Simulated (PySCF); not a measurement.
**Atomic calculation, with input and output: Mo**

Mo, configuration 1s2 2s2 2p6 3s2 3p6 3d10 4s2 4p6 4d5 5p1, multiplicity 7. Computed at this level: unrestricted PBE, x2c-QZVPPall, spin-free X2C-1e, Gaussian nucleus (PySCF).

Input file:
```python
from pyscf import gto, scf, dft, mp, cc
import basis_set_exchange as bse
mol = gto.M(atom="Mo 0 0 0", charge=0, spin=6, symmetry="D2h",
            basis=gto.basis.parse(bse.get_basis("x2c-QZVPPall", elements=["Mo"], fmt="nwchem")),
            nucmod="G")
mf = dft.UKS(mol, xc="PBE").sfx2c1e()
mf.irrep_nelec = {'Ag': (8, 6), 'B1g': (2, 1), 'B2g': (2, 1), 'B3g': (2, 1), 'B1u': (3, 3), 'B2u': (4, 3), 'B3u': (3, 3)}
mf.kernel()
```

The script is an equivalent of what the driver set up; the driver started from orbitals of its own, so the log can be shorter than this script's would be, and it computed the properties (radii, ⟨L²⟩, response) afterwards. It held the occupations shell by shell, which the script's counts by irreducible representation don't always enforce.

Output (extracts):
```
damping factor = 0
level_shift factor = 0
DIIS = <class 'pyscf.scf.diis.CDIIS'>
diis_start_cycle = 1
diis_space = 10
diis_damp = 0
SCF conv_tol = 1e-09
SCF conv_tol_grad = None
number electrons alpha = 24  beta = 18
XC functionals = PBE
    J. P. Perdew, K. Burke, and M. Ernzerhof.,  Phys. Rev. Lett. 77, 3865 (1996)
    J. P. Perdew, K. Burke, and M. Ernzerhof.,  Phys. Rev. Lett. 78, 1396 (1997)
    J. P. Perdew, K. Burke, and M. Ernzerhof.,  Phys. Rev. Lett. 77, 3865 (1996)
    J. P. Perdew, K. Burke, and M. Ernzerhof.,  Phys. Rev. Lett. 78, 1396 (1997)
cycle= 1 E= -4047.90021091026  delta_E= -0.0241  |g|= 0.0532  |ddm|= 0.301
cycle= 2 E= -4047.90005579187  delta_E= 0.000155  |g|= 0.0506  |ddm|= 0.0949
cycle= 3 E= -4047.90052011449  delta_E= -0.000464  |g|= 0.0107  |ddm|= 0.0516
cycle= 4 E= -4047.9005574659  delta_E= -3.74e-05  |g|= 0.00118  |ddm|= 0.0106
cycle= 5 E= -4047.90055806196  delta_E= -5.96e-07  |g|= 0.000212  |ddm|= 0.00151
cycle= 6 E= -4047.90055808305  delta_E= -2.11e-08  |g|= 3.1e-05  |ddm|= 0.000395
cycle= 7 E= -4047.90055808367  delta_E= -6.18e-10  |g|= 4.14e-06  |ddm|= 9.65e-05
converged SCF energy = -4047.90055808367  <S^2> = 12.000616  2S+1 = 7.0001759
```

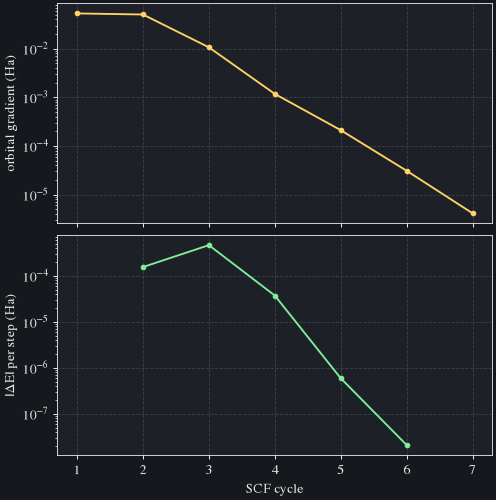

Convergence: orbital gradient and change of the energy from step to step (the smallest changes aren't drawn) against the SCF cycle. The residual falls almost steadily, with no more than small rises or pauses. It goes from 0.053 to 4.1×10⁻⁶ in 7 steps.

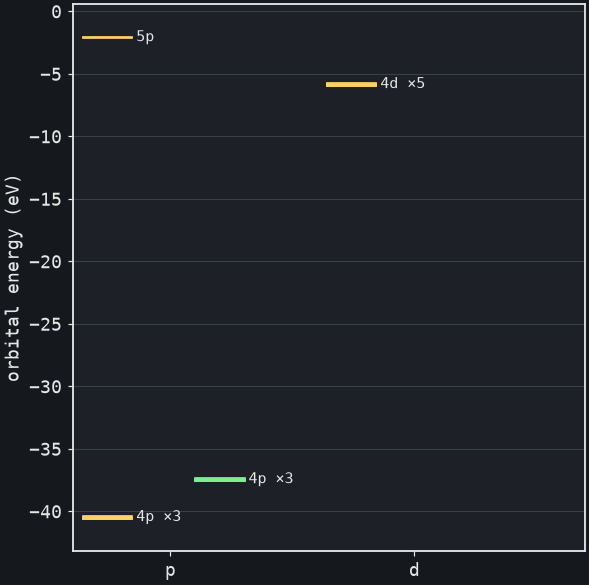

Orbital energies of the mean field, from the top down to −40.5 eV, by angular momentum, α spin at the left of each column and β at the right; ×n counts the orbitals under one label. Empty levels that the record names by l alone aren't drawn. The highest filled orbital is 5p α at −2.10 eV, the lowest empty one s α at −5.42 eV.

Results in brief:

- outcome: converged
- total energy: −4047.9006 hartree
- ⟨S²⟩: 12.001
- ⟨L²⟩: 2.06
- SCF iterations: 7
- hardware: 1 CPU thread, shared host
- CPU time: 1.3 s (integrals apart)

Remarks:

The driver held the occupations shell by shell, and empty s levels lie below the filled 5p. This is not the ground configuration of the species.
